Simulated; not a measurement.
```sh
dft run in.yaml --threads 2 --pin off --events-out ev --progress --plain --max-ram 4352MiB
```

```yaml
crystal:
  periodic: [false, false, false]
  atoms:
    - {symbol: B, position_ang: [0.247393, -0.171021, -1.147315]}
    - {symbol: Si, position_ang: [-0.393264, -0.021775, 0.701194]}
    - {symbol: Cl, position_ang: [0.042780, 1.325260, 2.063040]}
    - {symbol: H, position_ang: [-0.319402, 0.926565, -1.036450]}
    - {symbol: H, position_ang: [-0.023260, -0.986342, -1.955446]}
    - {symbol: H, position_ang: [1.239127, -0.217596, -0.403994]}
basis:
  gaussian: {orbitals: def2-TZVPP}
total_charge: 1
hamiltonian: {xc: {name: B3LYP}, dispersion: d4}
```

Work out the structure from the coordinates.

It has 6 atoms: 1 boron, 1 chlorine, 3 hydrogen and 1 silicon (BClH₃Si⁺). The point group is Cs. Coordination, clear cases only: 1 Si bent.

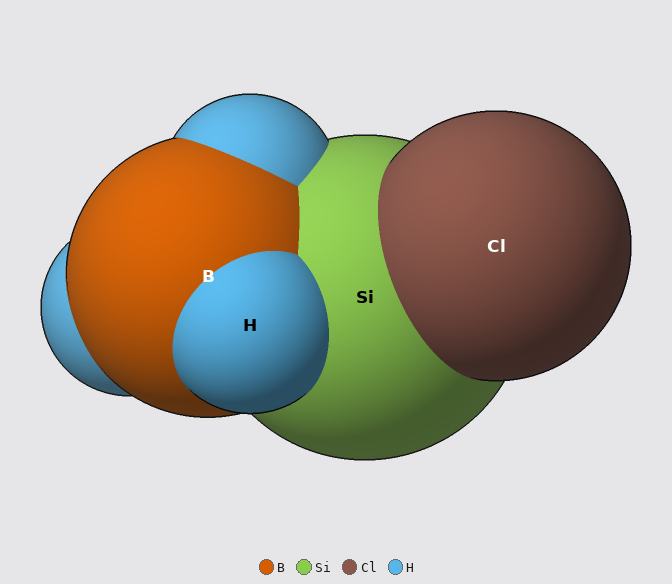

A run of the B3LYP-D4/def2-TZVPP calculation behind this (6 atoms in its input) needed 7 s (wall time) on 2 threads of AMD EPYC 7R43. The host was shared, so the time is rough. The program was a development build.
